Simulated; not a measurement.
## Sn: geometry relaxation

The run: geometry relaxation of Sn (P6₃/mmc, 2 atoms in the cell). Method and program: DFT, PBE, plane waves, PAW.

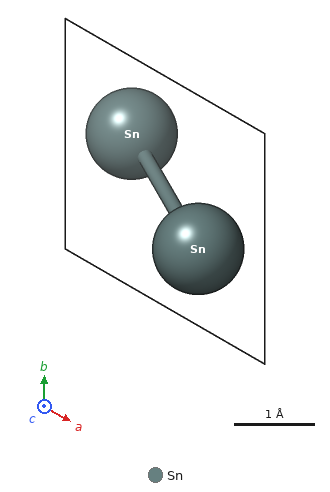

**Figure 1.** The starting structure (ball-and-stick view of the cell of the calculation, along the c axis). Near neighbours in the crystal (not all of them lie inside the picture): Sn has 12 Sn at 2.84 to 2.90 Å.

### Input
```yaml
crystal:
  lattice:
    - [2.8956493426, 0.0, 0.0]
    - [-1.4478246713, 2.5077058911, 0.0]
    - [0.0, 0.0, 4.5818557971]
  atoms:
    - { symbol: Sn, position: [0.3333333333, 0.6666666667, 0.25] }
    - { symbol: Sn, position: [0.6666666667, 0.3333333333, 0.75] }
kpoints:
  mp_grid: { grid: [13, 13, 7] }
scf:
  occupations: { method: fermi_dirac, width: 0.05 }
  max_iter: 50
hamiltonian:
  xc: pbe
  pseudopotentials: { kind: paw }
output:
  forces: true
  stress: true
relax:
  f_tol: 0.005
  max_steps: 30
  cell: { stress_tol: 0.35, fix: [volume] }
basis:
  ecutwfc: "40 Ry/bohr"
```

Machine: 1 thread of Intel Xeon @ 2.50GHz (Skylake/Cascade Lake), 64 GiB of memory available, shared host.

Launch command:
```bash
dft run input.yaml --threads 1 --pin off --max-ram 2048MiB --backend cpu --events-out ev --progress --plain --runs-dir out
```

### The program's output
```
Error: YAML parse error: error: line 25 column 12: unknown unit factor `Ry/bohr`
  --> <input>:25:12
   |
23 |   cell: { stress_tol: 0.35, fix: [volume] }
24 | basis:
25 |   ecutwfc: "40 Ry/bohr"
   |            ^ unknown unit factor `Ry/bohr`
```

### Outcome

```tsv
quantity	value
outcome	refused by the program
space group (tolerance 0.01 Å)	P6₃/mmc (194)
```

A setting was made wrong on purpose: a cutoff in the wrong unit (`basis.ecutwfc`). The program refused the input: “YAML parse error: error: line 25 column 12: unknown unit factor `Ry/bohr` --> <input>:25:12 | 23 | cell: { stress_tol: 0.35, fix: [volume] } 24 | basis: 25 | ecutwfc: "40 Ry/bohr" | ^ unknown unit factor `Ry/bohr`”

Run time: the run behind this (2 atoms in its input) lasted 0.03 s of wall time on one thread of Intel Xeon Platinum 8259CL (Skylake/Cascade Lake). The machine was shared with other jobs. The program was a development build.
